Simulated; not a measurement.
**Geometry relaxation of PaSb (part 1 of 2)**

- system: PaSb (Cmcm, 4 atoms in the cell)
- method: DFT PBEsol, scalar-relativistic, plane waves, PAW, spin-polarised

The structure was built on a prototype by a generator; it need not be a known phase. It belongs to a series of runs on one base structure; here: volume 27.295 Å³/atom. Figures and captions count atoms from 1; the log counts them from 0 in places.

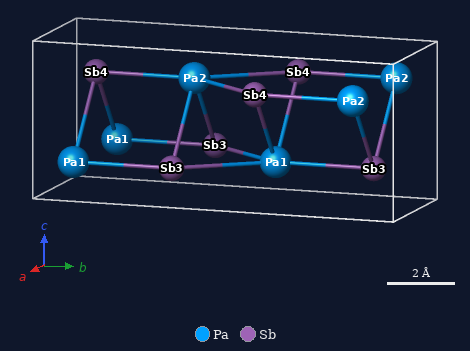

Fig. 1: The input geometry (ball-and-stick view of the cell 2 times as large as that of the calculation, set on its symmetry axes, seen slightly off an axis; atoms are numbered from 1 in the order of the input).

## Summary

```csv
quantity,value
outcome,converged
space group (tolerance 0.01 Å),Cmcm (63)
electrons treated,56
free energy,−39751.3959 eV
Fermi energy,14.866 eV
gap on the k-point mesh,none (metallic)
net moment of the cell,1.75 μB
integrated absolute moment,1.80 μB
pressure,−2.31 GPa
final volume,109.18 Å³
largest force (length of the vector) at the end,0.002 eV/Å
final cell,"a = 6.070 Å, b = 6.070 Å, c = 4.810 Å, α = 90.00°, β = 90.00°, γ = 141.97°"
hardware,"4 threads of AMD EPYC (Zen 3), 24 GiB of memory available, shared host"
wall time,14 s (CPU time 49 s)
peak memory,0.7 GiB
```

## Remarks

Spin–orbit coupling is left out, which matters for Pa.

## The input
```yaml
crystal:
  lattice:
    - [1.9755494122, -5.7351053965, 0.0]
    - [1.9755494122, 5.7351053965, 0.0]
    - [0.0, 0.0, 4.8181993972]
  atoms:
    - { symbol: Pa, position: [0.8872927653, 0.1127072347, 0.25], spin: 1.13 }
    - { symbol: Pa, position: [0.1127072347, 0.8872927653, 0.75], spin: 1.13 }
    - { symbol: Sb, position: [0.6152110423, 0.3847889577, 0.25] }
    - { symbol: Sb, position: [0.3847889577, 0.6152110423, 0.75] }
basis:
  ecutwfc: 420
  ecutrho_ratio: 4
kpoints:
  mp_grid: { grid: [4, 4, 4] }
hamiltonian:
  xc: pbesol
scf:
  occupations: { method: gaussian, width: 0.05 }
output:
  forces: true
  stress: true
  eigenvalues: true
  populations: true
magnetization:
  spin_polarized: true
relax:
  f_tol: 0.04
  max_steps: 40
  cell: { stress_tol: 0.4, fix: [volume] }
```

Run as:
```bash
dft run input.yaml --threads 4 --pin off --max-ram 4096MiB --backend cpu --events-out ev --progress --plain --runs-dir out
```

## The program's output
```
Warning: where an SCF of this run starts from atoms to list the orders of its open shells, Pa (sites 0, 1, from 0) starts with 1.24 μB on its 5f shell, in the place of the 1.13 μB that the deck gives it: an open f shell starts with all that it can hold by Hund's first rule. To start from spheres of the given moment, type scf.initial_density.shell_occupations: []
Pa: projections on atomic orbitals take those of the free atom [Xe 4f14 5d10] 5f2 6s2 6p6 6d1 7s2, of charge +0.00 (hamiltonian.pseudopotentials.projection_atoms); the dataset's partial waves leave at most 6.5e-5 of an orbital's norm unspanned inside its sphere
band count auto-derived: 46 (N_el = 56.0; filled up to band 28; 35 by the electrons, moments and atoms)
Engine: dft, x86_64-unknown-linux-gnu
Pseudopotentials: kind: paw
Pseudopotential: Pa, paw, valence charge 13, recommended cutoff 420 eV (normal), Pa.paw
Pseudopotential: Sb, paw, valence charge 15, recommended cutoff 420 eV (normal), Sb.paw
Functional definition: PBEsol
  exchange = pbesol_x
  correlation = pbesol_c
Crystal: 4 atoms, lattice volume = 109.180 Å³
Basis set: ecut = 420 eV, 2117 PW (Γ), exchange–correlation on 90×90×72 points (8 copies of the dense FFT grid, shifted against one another)
Bands: 46, of which v1, the nominal top of the filled ones, is band 28 counted from 1 (27 counted from 0)
Symmetry: 8 space group operations
Space group: Cmcm (ITA 63), of the structure as read, at distance tolerance 4.8e-5 Å
Magnetic group: BNS 63.457 (UNI 555), of the structure as read, at distance tolerance 4.8e-5 Å
k-points: 21 of 64
Non-local potential: Pa, projectors of the file, l = 0: 3, l = 1: 2, l = 2: 2, l = 3: 3
Non-local potential: Sb, projectors of the file, l = 0: 2, l = 1: 2, l = 2: 2, l = 3: 2
PAW form: soft (Blöchl's): semilocal exchange-correlation on the pseudo side does not see the compensation charge
PAW frozen core: Pa, regenerated for the run's functional, and the local potential with it (the file was generated under x = pbe(κ = 0.804, μ = 0.2195149727645171), c = pbe(β = 0.06672455060314922))
PAW frozen core: Sb, regenerated for the run's functional, and the local potential with it (the file was generated under x = pbe(κ = 0.804, μ = 0.2195149727645171), c = pbe(β = 0.06672455060314922))
PAW one-centre angular grid: Pa, 590 points (default); XC on 64 Gauss nodes
PAW one-centre angular grid: Sb, 590 points (default); XC on 64 Gauss nodes
Initial density: superposition of atomic densities (chi_scale 0.1, normalization cell)
Starting moments: Σ|m| = 2.26 μB on 2 of 4 sites
Initial wavefunctions: pseudopotential atomic-orbital guess
Functional: x = pbesol(κ = 0.804, μ = 0.12345679012345678), c = pbesol(β = 0.046)
SCF iter   1: F=—  HF=-39751.989484 eV  |F-HF|=—  |Δ(HF+E_count)|=         —  Δρ=4.23e-2 (↑4.23e-2 ↓2.28e-2)  dr2=2.29e0  dr2_m=8.92e-1  M=1.047 μB ∫|m|=1.087 μB  β_m=0.30  ethr=3.10e-3  ⟨swp⟩=6.3  Hψ=8194  notcnv=0
Mixer restart at iter 1: flushing history
preconditioner: auto → Kerker (q_TF=auto, 2.441 Å⁻¹)  [metal: Δε(μ)=0.015 eV  Ē_g=10.677 eV  σ=0.050 eV  W_gap=0.17  n_scr=26 (ndim 8)  ℏωp=20.1 eV  f_vac=0.000  D(μ)=6.28/eV (n_scr^D=58)]
spin=Collinear: Kerker preconditioning applied to the charge; magnetization (m = ρ↑ − ρ↓) channel mixes plain (no charge-response kernel on spin).
SCF iter   2: F=—  HF=-39751.656710 eV  |F-HF|=—  |Δ(HF+E_count)|=   3.33e-1  Δρ=2.93e-2 (↑2.93e-2 ↓1.51e-2)  dr2=1.19e0  dr2_m=4.05e-1  M=1.149 μB ∫|m|=1.185 μB  β_m=0.63  ethr=3.10e-3  ⟨swp⟩=2.0  Hψ=2571  notcnv=0  defer=413
SCF iter   3: F=—  HF=-39751.305630 eV  |F-HF|=—  |Δ(HF+E_count)|=   3.51e-1  Δρ=2.92e-3 (↑2.23e-3 ↓2.92e-3)  dr2=1.91e-2  dr2_m=2.06e-3  M=1.389 μB ∫|m|=1.427 μB  β_m=0.81  ethr=2.12e-3  ⟨swp⟩=2.9  Hψ=2999  notcnv=0  defer=423
SCF iter   4: F=—  HF=-39751.339343 eV  |F-HF|=—  |Δ(HF+E_count)|=   3.37e-2  Δρ=3.28e-3 (↑3.28e-3 ↓1.75e-3)  dr2=8.79e-3  dr2_m=5.21e-3  M=1.578 μB ∫|m|=1.622 μB  β_m=0.91  ethr=3.41e-5  ⟨swp⟩=2.7  Hψ=3597  notcnv=0  defer=389
SCF iter   5: F=—  HF=-39751.363805 eV  |F-HF|=—  |Δ(HF+E_count)|=   2.45e-2  Δρ=2.54e-3 (↑2.54e-3 ↓1.33e-3)  dr2=4.48e-3  dr2_m=3.29e-3  M=1.741 μB ∫|m|=1.789 μB  β_m=0.95  ethr=1.57e-5  ⟨swp⟩=2.0  Hψ=3500  notcnv=0  defer=378
SCF iter   6: F=—  HF=-39751.379980 eV  |F-HF|=—  |Δ(HF+E_count)|=   1.62e-2  Δρ=7.74e-4 (↑7.74e-4 ↓7.25e-4)  dr2=3.55e-4  dr2_m=4.99e-4  M=2.029 μB ∫|m|=2.087 μB  β_m=0.98  ethr=8.01e-6  ⟨swp⟩=2.2  Hψ=3507  notcnv=0  defer=378
SCF iter   7: F=—  HF=-39751.380660 eV  |F-HF|=—  |Δ(HF+E_count)|=   6.80e-4  Δρ=5.28e-4 (↑4.47e-4 ↓5.28e-4)  dr2=9.73e-5  dr2_m=2.25e-4  M=2.125 μB ∫|m|=2.188 μB  β_m=0.99  ethr=6.34e-7  ⟨swp⟩=2.0  Hψ=3281  notcnv=0  defer=368
SCF iter   8: F=—  HF=-39751.381005 eV  |F-HF|=—  |Δ(HF+E_count)|=   3.45e-4  Δρ=2.34e-4 (↑1.47e-4 ↓2.34e-4)  dr2=5.69e-5  dr2_m=2.80e-5  M=2.239 μB ∫|m|=2.309 μB  β_m=0.99  ethr=1.74e-7  ⟨swp⟩=2.3  Hψ=3161  notcnv=0  defer=371
SCF iter   9: F=—  HF=-39751.381055 eV  |F-HF|=—  |Δ(HF+E_count)|=   5.03e-5  Δρ=7.66e-5 (↑7.48e-5 ↓7.66e-5)  dr2=1.62e-6  dr2_m=5.24e-6  M=2.252 μB ∫|m|=2.323 μB  β_m=1.00  ethr=1.02e-7  ⟨swp⟩=2.0  Hψ=3139  notcnv=0  defer=368
SCF iter  10: F=—  HF=-39751.381067 eV  |F-HF|=—  |Δ(HF+E_count)|=   1.14e-5  Δρ=4.04e-5 (↑4.04e-5 ↓2.75e-5)  dr2=5.06e-7  dr2_m=1.09e-6  M=2.271 μB ∫|m|=2.343 μB  β_m=1.00  ethr=2.89e-9  ⟨swp⟩=2.4  Hψ=3200  notcnv=0  defer=368
SCF iter  11: F=—  HF=-39751.381070 eV  |F-HF|=—  |Δ(HF+E_count)|=   3.89e-6  Δρ=1.71e-5 (↑1.71e-5 ↓1.44e-5)  dr2=1.04e-7  dr2_m=2.27e-7  M=2.283 μB ∫|m|=2.355 μB  β_m=1.00  ethr=9.03e-10  ⟨swp⟩=2.7  Hψ=3292  notcnv=0  defer=370
SCF iter  12: F=—  HF=-39751.381071 eV  |F-HF|=—  |Δ(HF+E_count)|=   5.63e-7  Δρ=3.41e-6 (↑3.41e-6 ↓1.88e-6)  dr2=9.40e-9  dr2_m=5.26e-9  M=2.289 μB ∫|m|=2.362 μB  β_m=1.00  ethr=1.85e-10  ⟨swp⟩=3.0  Hψ=3487  notcnv=0  defer=371
iter 13 did not close the SCF: its close was put off for a magnetic moment that had not settled (scf_convergence_deferred on its scf_iter line)
SCF iter  13: F=-39751.381071 eV  HF=-39751.381071 eV  |F-HF|=1.79e-8  |Δ(HF+E_count)|=   1.12e-8  Δρ=4.90e-6 (↑4.90e-6 ↓1.48e-6)  dr2=2.66e-8  dr2_m=8.31e-9  M=2.290 μB ∫|m|=2.362 μB  β_m=1.00  ethr=1.68e-11  ⟨swp⟩=8.0  Hψ=8784  notcnv=0
SCF iter  14: F=-39751.381071 eV  HF=-39751.381071 eV  |F-HF|=6.84e-10  |Δ(HF+E_count)|=   2.96e-9  Δρ=7.39e-7 (↑7.39e-7 ↓2.17e-7)  dr2=9.73e-10  dr2_m=1.33e-10  M=2.289 μB ∫|m|=2.362 μB  ethr=1.68e-11  ⟨swp⟩=1.6  Hψ=5446  notcnv=0
SCF 1 converged in 14 iterations: F = -39751.381071 eV  dr2 = 9.73e-10
  greatest PAW one-centre occupation: 0.996 electrons in one spin orbital (limit 2), on the Sb atom at site 3 (counted from 0), in its partial waves of l = 2
relax step   1: F+E_penalty+E_count = -39751.38107099 eV  Δ(F+E_penalty+E_count) = +0.000e0 eV  max|allowed force component| = 1.827e-1 eV/Å  Δτ_max = 0.0000 Å  P = -1.479 GPa  Ω = 109.180 Å³  fix = [volume]  reactions: volume -1.479 GPa  (14 SCF iters, dr2 threshold 1.00e-7 eV, accepted)
Initial density: handed on by an earlier stage of this run
Starting moments: Σ|m| = 2.26 μB on 2 of 4 sites; this step starts from the density that it was given
Initial wavefunctions: those handed on with the density
iter 1 solved again at ethr=1.51e-4 eV; its pass at ethr=3.10e-3 eV (dr2=8.45e-2 eV) is discarded
SCF iter   1: F=—  HF=-39751.399592 eV  |F-HF|=—  |Δ(HF+E_count)|=         —  Δρ=3.55e-3 (↑3.55e-3 ↓3.29e-3)  dr2=8.35e-2  dr2_m=6.82e-3  M=2.132 μB ∫|m|=2.209 μB  β_m=0.30  ethr=1.51e-4  ⟨swp⟩=1.4  Hψ=8635  notcnv=0
preconditioner: auto → Kerker (q_TF=auto, 2.441 Å⁻¹)  [metal: Δε(μ)=0.015 eV  Ē_g=10.689 eV  σ=0.050 eV  W_gap=0.17  n_scr=26 (ndim 8)  ℏωp=20.1 eV  f_vac=0.000  D(μ)=7.59/eV (n_scr^D=92)]
spin=Collinear: Kerker preconditioning applied to the charge; magnetization (m = ρ↑ − ρ↓) channel mixes plain (no charge-response kernel on spin).
SCF iter   2: F=—  HF=-39751.395153 eV  |F-HF|=—  |Δ(HF+E_count)|=   4.44e-3  Δρ=2.64e-3 (↑2.64e-3 ↓2.39e-3)  dr2=4.63e-2  dr2_m=3.70e-3  M=2.117 μB ∫|m|=2.193 μB  β_m=0.65  ethr=1.49e-4  ⟨swp⟩=1.0  Hψ=1933  notcnv=0
SCF iter   3: F=—  HF=-39751.389867 eV  |F-HF|=—  |Δ(HF+E_count)|=   5.29e-3  Δρ=6.55e-4 (↑6.55e-4 ↓4.57e-4)  dr2=6.15e-4  dr2_m=2.34e-4  M=2.044 μB ∫|m|=2.114 μB  β_m=0.82  ethr=8.27e-5  ⟨swp⟩=2.0  Hψ=3022  notcnv=0
SCF iter   4: F=—  HF=-39751.390070 eV  |F-HF|=—  |Δ(HF+E_count)|=   2.03e-4  Δρ=2.98e-4 (↑2.98e-4 ↓1.80e-4)  dr2=6.71e-5  dr2_m=4.94e-5  M=2.000 μB ∫|m|=2.067 μB  β_m=0.91  ethr=1.10e-6  ⟨swp⟩=2.0  Hψ=2614  notcnv=0
SCF iter   5: F=—  HF=-39751.390134 eV  |F-HF|=—  |Δ(HF+E_count)|=   6.43e-5  Δρ=1.07e-4 (↑1.07e-4 ↓7.61e-5)  dr2=8.03e-6  dr2_m=7.10e-6  M=1.979 μB ∫|m|=2.043 μB  β_m=0.96  ethr=1.20e-7  ⟨swp⟩=2.0  Hψ=3141  notcnv=0
SCF iter   6: F=—  HF=-39751.390142 eV  |F-HF|=—  |Δ(HF+E_count)|=   8.11e-6  Δρ=2.57e-5 (↑2.01e-5 ↓2.57e-5)  dr2=1.39e-6  dr2_m=3.66e-7  M=1.968 μB ∫|m|=2.032 μB  β_m=0.98  ethr=1.43e-8  ⟨swp⟩=2.0  Hψ=3142  notcnv=0
SCF iter   7: F=—  HF=-39751.390143 eV  |F-HF|=—  |Δ(HF+E_count)|=   8.09e-7  Δρ=1.25e-5 (↑8.94e-6 ↓1.25e-5)  dr2=2.37e-7  dr2_m=7.48e-8  M=1.966 μB ∫|m|=2.030 μB  β_m=0.99  ethr=2.48e-9  ⟨swp⟩=2.0  Hψ=3032  notcnv=0
SCF iter   8: F=-39751.390143 eV  HF=-39751.390143 eV  |F-HF|=3.36e-8  |Δ(HF+E_count)|=   1.95e-7  Δρ=2.93e-6 (↑2.68e-6 ↓2.93e-6)  dr2=4.28e-8  dr2_m=9.20e-10  M=1.965 μB ∫|m|=2.029 μB  ethr=4.24e-10  ⟨swp⟩=2.4  Hψ=6225  notcnv=0
the search or the solves at the SCF's close seem to have found levels that the self-consistency loop had missed (the run counts 2). By its estimate they hold under 1e-12 electrons; where the run keeps them, the occupations were computed again with them
SCF 2 converged in 8 iterations: F = -39751.390143 eV  dr2 = 4.28e-8
relax step   2: F+E_penalty+E_count = -39751.39014329 eV  Δ(F+E_penalty+E_count) = -9.072e-3 eV  max|allowed force component| = 1.640e-1 eV/Å  Δτ_max = 0.0647 Å  P = -2.122 GPa  Ω = 109.180 Å³  energy of the carried Pulay correction = -4.019e-18 eV  fix = [volume]  reactions: volume -2.122 GPa  (8 SCF iters, dr2 threshold 4.00e-7 eV, accepted)
Basis set: ecut = 420 eV, 2109 PW (Γ), exchange–correlation on 90×90×72 points (8 copies of the dense FFT grid, shifted against one another)
iter 1 solved again at ethr=6.33e-6 eV; its pass at ethr=3.10e-3 eV (dr2=3.54e-3 eV) is discarded
SCF iter   1: F=—  HF=-39751.395395 eV  |F-HF|=—  |Δ(HF+E_count)|=         —  Δρ=1.19e-3 (↑1.18e-3 ↓1.19e-3)  dr2=3.55e-3  dr2_m=7.40e-4  M=1.883 μB ∫|m|=1.950 μB  β_m=0.65  ethr=6.33e-6  ⟨swp⟩=1.4  Hψ=9185  notcnv=0
preconditioner: auto → Kerker (q_TF=auto, 2.441 Å⁻¹)  [metal: Δε(μ)=0.004 eV  Ē_g=10.656 eV  σ=0.050 eV  W_gap=0.05  n_scr=26 (ndim 8)  ℏωp=20.1 eV  f_vac=0.000  D(μ)=7.39/eV (n_scr^D=88)]
spin=Collinear: Kerker preconditioning applied to the charge; magnetization (m = ρ↑ − ρ↓) channel mixes plain (no charge-response kernel on spin).
SCF iter   2: F=—  HF=-39751.395301 eV  |F-HF|=—  |Δ(HF+E_count)|=   9.43e-5  Δρ=7.62e-4 (↑7.62e-4 ↓6.94e-4)  dr2=5.96e-4  dr2_m=3.94e-4  M=1.851 μB ∫|m|=1.916 μB  β_m=0.65  ethr=6.33e-6  ⟨swp⟩=1.2  Hψ=1941  notcnv=0
SCF iter   3: F=—  HF=-39751.395674 eV  |F-HF|=—  |Δ(HF+E_count)|=   3.73e-4  Δρ=4.34e-4 (↑4.34e-4 ↓3.14e-4)  dr2=7.12e-5  dr2_m=1.29e-4  M=1.806 μB ∫|m|=1.869 μB  β_m=0.82  ethr=1.06e-6  ⟨swp⟩=2.0  Hψ=2598  notcnv=0
SCF iter   4: F=—  HF=-39751.395863 eV  |F-HF|=—  |Δ(HF+E_count)|=   1.89e-4  Δρ=1.38e-4 (↑1.38e-4 ↓9.19e-5)  dr2=9.45e-6  dr2_m=1.14e-5  M=1.766 μB ∫|m|=1.826 μB  β_m=0.91  ethr=1.27e-7  ⟨swp⟩=2.0  Hψ=3140  notcnv=0
SCF iter   5: F=—  HF=-39751.395892 eV  |F-HF|=—  |Δ(HF+E_count)|=   2.84e-5  Δρ=3.38e-5 (↑3.38e-5 ↓2.57e-5)  dr2=1.65e-6  dr2_m=4.72e-7  M=1.750 μB ∫|m|=1.808 μB  β_m=0.96  ethr=1.69e-8  ⟨swp⟩=2.3  Hψ=3169  notcnv=0
SCF iter   6: F=—  HF=-39751.395893 eV  |F-HF|=—  |Δ(HF+E_count)|=   1.14e-6  Δρ=6.67e-6 (↑6.67e-6 ↓6.57e-6)  dr2=2.16e-7  dr2_m=1.45e-8  M=1.746 μB ∫|m|=1.805 μB  β_m=0.98  ethr=2.95e-9  ⟨swp⟩=2.0  Hψ=3136  notcnv=0
SCF iter   7: F=-39751.395893 eV  HF=-39751.395893 eV  |F-HF|=1.12e-7  |Δ(HF+E_count)|=   7.49e-8  Δρ=6.32e-6 (↑6.32e-6 ↓3.65e-6)  dr2=1.45e-7  dr2_m=3.42e-9  M=1.746 μB ∫|m|=1.805 μB  ethr=3.85e-10  ⟨swp⟩=2.2  Hψ=6406  notcnv=0
SCF 3 converged in 7 iterations: F = -39751.395893 eV  dr2 = 1.45e-7
relax step   3: F+E_penalty+E_count = -39751.39589281 eV  Δ(F+E_penalty+E_count) = -5.750e-3 eV  max|allowed force component| = 2.003e-3 eV/Å  Δτ_max = 0.0391 Å  P = -2.311 GPa  Ω = 109.180 Å³  energy of the carried Pulay correction = -1.206e-17 eV  fix = [volume]  reactions: volume -2.311 GPa  (7 SCF iters, dr2 threshold 4.00e-7 eV, accepted)
Initial wavefunctions: pseudopotential atomic-orbital guess (no wavefunctions were taken with the density)
iter 1 solved again at ethr=1.54e-7 eV; its pass at ethr=3.10e-3 eV (dr2=8.62e-5 eV) is discarded
```
